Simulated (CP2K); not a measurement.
**C3O2 (carbon suboxide): HF/6-311+G(d,p)**

What is the energy change on altering one bond length of C3O2 (carbon suboxide) at HF/6-311+G**? 

The results are computed with CP2K 2026.2.

### 1 Starting point

The species is C3O2 (5 atoms), meant as a singlet with charge 0. As SMILES, `O=C=C=C=O`. Geometry: relaxed at PBE0-D4/def2-TZVP.

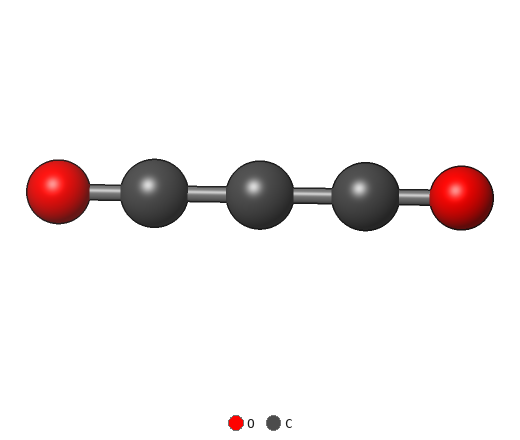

Viewed from a chosen angle; oxygen red, carbon dark grey.

### 2 The energy at HF/6-311+G(d,p)

gas.inp

```
&GLOBAL
  PROJECT_NAME gas
  RUN_TYPE ENERGY
  PRINT_LEVEL MEDIUM
&END GLOBAL

&FORCE_EVAL
  METHOD QS
  &DFT
    BASIS_SET_FILE_NAME ./6_311pgss.basis
    POTENTIAL_FILE_NAME POTENTIAL
    &QS
      METHOD GAPW
      EPS_DEFAULT 1.0E-10
    &END QS
    &MGRID
      CUTOFF 280
      REL_CUTOFF 50
      NGRIDS 4
    &END MGRID
    &POISSON
      PERIODIC NONE
      POISSON_SOLVER MULTIPOLE
    &END POISSON
    &SCF
      SCF_GUESS ATOMIC
      EPS_SCF 1.0E-07
      MAX_SCF 150
      ADDED_MOS 5
      &DIAGONALIZATION
        ALGORITHM STANDARD
      &END DIAGONALIZATION
      &MIXING
        METHOD DIRECT_P_MIXING
        ALPHA 0.4
      &END MIXING
    &END SCF
    &XC
      &XC_FUNCTIONAL NONE
      &END XC_FUNCTIONAL
      &HF
        FRACTION 1
        &SCREENING
          EPS_SCHWARZ 1.0E-10
        &END SCREENING
        &MEMORY
          MAX_MEMORY 1050
        &END MEMORY
      &END HF
    &END XC
    &PRINT
      &MOMENTS
        PERIODIC F
        REFERENCE COM
        MAX_MOMENT 1
      &END MOMENTS
      &MO ON
        ENERGIES T
        OCCUPATION_NUMBERS T
        NDIGITS 6
        &EACH
          QS_SCF 0
        &END EACH
        ADD_LAST NUMERIC
      &END MO
      &LOWDIN ON
      &END LOWDIN
      &HIRSHFELD OFF
      &END HIRSHFELD
      &MO_MOLDEN ON
        NDIGITS 8
      &END MO_MOLDEN
    &END PRINT
  &END DFT
  &SUBSYS
    &CELL
      ABC 9.2 12.7 11.1
      PERIODIC NONE
    &END CELL
    &COORD
      O      4.898650     4.297850     6.811300
      C      4.755550     5.274650     6.211000
      C      4.597850     6.349850     5.550300
      C      4.442650     7.425150     4.889200
      O      4.301350     8.402150     4.288700
    &END COORD
    &KIND O
      BASIS_SET 6-311pGss
      POTENTIAL ALL
      LEBEDEV_GRID 194
      RADIAL_GRID 100
    &END KIND
    &KIND C
      BASIS_SET 6-311pGss
      POTENTIAL ALL
      LEBEDEV_GRID 194
      RADIAL_GRID 100
    &END KIND
  &END SUBSYS
&END FORCE_EVAL
```

Launch:

```console
$ OMP_NUM_THREADS=1 cp2k.psmp gas.inp > gas.out
```

Log:

```text
CP2K| version string:                                       CP2K version 2026.2
[...]
 GLOBAL| Method name                                                        CP2K
[...]
 GLOBAL| Run type                                                         ENERGY
[...]
 DFT| Spin restricted Kohn-Sham (RKS) calculation                            RKS
 DFT| Multiplicity                                                             1
[...]
 DFT| Charge                                                                   0
[...]
 QS| Method:                                                                GAPW
[...]
 QS| Density cutoff [a.u.]:                                                140.0
[...]
 QS| Relative density cutoff [a.u.]:                                        25.0
[...]
                             - Atoms:                                          5
[...]
                             - Spherical basis functions:                    110
[...]
 Number of electrons:                                                         34
[...]
     1 P_Mix/Diag. 0.40E+00    2.9    16.43593527      -264.8906400522 -2.65E+02
[...]
    25 DIIS/Diag.  0.14E-07    0.4     0.00000006      -263.3501026569  0.00E+00
  *** SCF run converged in    25 steps ***
[...]
  Overlap energy of the core charge distribution:               0.00004775527088
  Self energy of the core charge distribution:               -233.15848031289073
  Core Hamiltonian energy:                                    -35.47869399228992
  Hartree energy:                                              49.89559734910954
  Exchange-correlation energy:                                  0.00000000000000
  Hartree-Fock Exchange energy:                               -31.92486710137726
[...]
                     Mulliken Population Analysis
 #  Atom  Element  Kind  Atomic population                           Net charge
       1     O        1          8.290443                             -0.290443
       2     C        2          6.996920                             -0.996920
       3     C        2          3.424529                              2.575471
       4     C        2          6.997623                             -0.997623
       5     O        1          8.290485                             -0.290485
 # Total charge                             34.000000                  0.000000
[...]
 *** WARNING in population_analyses.F:191 :: Overlap matrix exhibits    ***
 *** linear dependencies. At least some eigenvalues have been quenched. ***
[...]
  Dipole moment [Debye]
    X=  0.1126764E-02 Y= -0.7911322E-03 Z=  0.6373509E-04  Total=      0.0013782
 ENERGY| Total FORCE_EVAL ( QS ) energy [hartree]           -263.350102656934041
[...]
```

Wall time 15 s (1 thread of Arm Neoverse V2, shared host); peak memory 0.69 GiB.

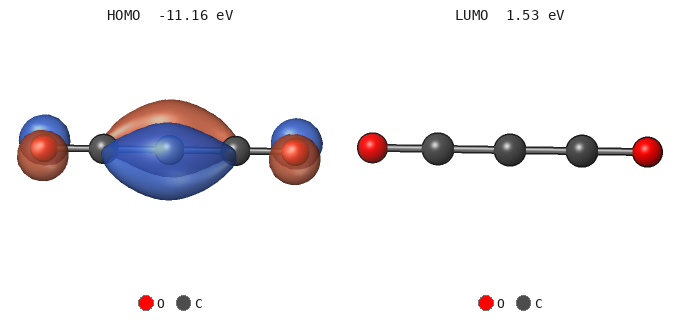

Frontier orbitals of this run, surfaces at ±0.2 Å^-3/2.

### 3 The distorted shape, same level

job.inp

```
&GLOBAL
  PROJECT job
  RUN_TYPE ENERGY
  PRINT_LEVEL MEDIUM
&END

&FORCE_EVAL
  METHOD QUICKSTEP
  &DFT
    BASIS_SET_FILE_NAME ./6_311pgss.basis
    POTENTIAL_FILE_NAME POTENTIAL
    CHARGE 0
    MULTIPLICITY 1
    &QS
      METHOD GAPW
      EPS_DEFAULT 1.0E-10
    &END
    &MGRID
      CUTOFF 280
      REL_CUTOFF 50
      NGRIDS 4
    &END
    &POISSON
      PERIODIC NONE
      POISSON_SOLVER MULTIPOLE
    &END
    &SCF
      SCF_GUESS ATOMIC
      EPS_SCF 1.0E-07
      MAX_SCF 100
      ADDED_MOS 5
      &DIAGONALIZATION
        ALGORITHM STANDARD
      &END
      &MIXING
        METHOD DIRECT_P_MIXING
        ALPHA 0.4
      &END
    &END
    &XC
      &XC_FUNCTIONAL NONE
      &END
      &HF
        FRACTION 1
        &SCREENING
          EPS_SCHWARZ 1.0E-10
          SCREEN_ON_INITIAL_P F
        &END
        &INTERACTION_POTENTIAL
          POTENTIAL_TYPE COULOMB
        &END
        &MEMORY
          MAX_MEMORY 1050
        &END
      &END
    &END
    &PRINT
      &MOMENTS
        PERIODIC F
        REFERENCE COM
        MAX_MOMENT 1
      &END
      &MO ON
        ENERGIES T
        OCCUPATION_NUMBERS T
        NDIGITS 6
        &EACH
          QS_SCF 0
        &END
        ADD_LAST NUMERIC
      &END
      &LOWDIN ON
      &END
      &HIRSHFELD OFF
      &END
    &END
  &END
  &SUBSYS
    &CELL
      ABC [angstrom] 9.3 13.5 11.6
      PERIODIC NONE
    &END
    &COORD
      O      5.005888     4.307148     7.301410
      C      4.748312     6.065352     6.220890
      C      4.590613     7.140552     5.560190
      C      4.435412     8.215852     4.899090
      O      4.294113     9.192852     4.298590
    &END
    &KIND O
      BASIS_SET 6-311pGss
      POTENTIAL ALL
      LEBEDEV_GRID 194
      RADIAL_GRID 100
    &END
    &KIND C
      BASIS_SET 6-311pGss
      POTENTIAL ALL
      LEBEDEV_GRID 194
      RADIAL_GRID 100
    &END
  &END
&END
```

Launch:

```console
$ OMP_NUM_THREADS=1 cp2k.psmp -i job.inp -o job.out
```

Log:

```text
CP2K| version string:                                       CP2K version 2026.2
[...]
 GLOBAL| Method name                                                        CP2K
[...]
 GLOBAL| Run type                                                         ENERGY
[...]
 DFT| Spin restricted Kohn-Sham (RKS) calculation                            RKS
 DFT| Multiplicity                                                             1
[...]
 DFT| Charge                                                                   0
[...]
 QS| Method:                                                                GAPW
[...]
 QS| Density cutoff [a.u.]:                                                140.0
[...]
 QS| Relative density cutoff [a.u.]:                                        25.0
[...]
                             - Atoms:                                          5
[...]
                             - Spherical basis functions:                    110
[...]
 Number of electrons:                                                         34
[...]
     1 P_Mix/Diag. 0.40E+00    2.7    29.33250401      -263.7614188584 -2.64E+02
[...]
    45 DIIS/Diag.  0.18E-07    0.5     0.00000009      -263.0841691259 -4.55E-13
  *** SCF run converged in    45 steps ***
[...]
  Overlap energy of the core charge distribution:               0.00004044494848
  Self energy of the core charge distribution:               -233.15848031289073
  Core Hamiltonian energy:                                    -36.17689830924424
  Hartree energy:                                              50.71903500809585
  Exchange-correlation energy:                                  0.00000000000000
  Hartree-Fock Exchange energy:                               -31.69584152656334
[...]
                     Mulliken Population Analysis
 #  Atom  Element  Kind  Atomic population                           Net charge
       1     O        1          8.059086                             -0.059086
       2     C        2          8.937607                             -2.937607
       3     C        2          2.394405                              3.605595
       4     C        2          6.398925                             -0.398925
       5     O        1          8.209976                             -0.209976
 # Total charge                             34.000000                 -0.000000
[...]
 *** WARNING in population_analyses.F:191 :: Overlap matrix exhibits    ***
 *** linear dependencies. At least some eigenvalues have been quenched. ***
[...]
  Dipole moment [Debye]
    X= -0.4529557E+00 Y=  0.3069380E+01 Z= -0.1894669E+01  Total=      3.6353862
 ENERGY| Total FORCE_EVAL ( QS ) energy [hartree]           -263.084169125885467
[...]
```

Run time: 26 s. Hardware: 1 thread of Arm Neoverse V2, shared host; peak memory 0.71 GiB.

### 4 Summary of results

At HF/6-311+G**:

| quantity | value |
| --- | --- |
| first shape: total energy | -263.35010 Eh |
| first shape: dipole moment | 0.00 D |
| first shape: HOMO energy | -11.16 eV |
| first shape: LUMO energy | 1.53 eV |
| first shape: HOMO–LUMO gap | 12.69 eV |
| distorted shape: total energy | -263.08417 Eh |
| distorted shape: dipole moment | 3.64 D |
| distorted shape: HOMO energy | -12.72 eV |
| distorted shape: LUMO energy | 0.08 eV |
| distorted shape: HOMO–LUMO gap | 12.80 eV |
| energy change with the O1–C2 bond stretched from 1.155 to 2.080 Å | 7.236 eV |

**Reading.** With the O1–C2 bond stretched from 1.155 to 2.080 Å the energy rises by 7.24 eV (698 kJ/mol). The first shape isn't relaxed at this level, so the change isn't measured from a minimum. A restricted reference can't describe the breaking bond well at this length.
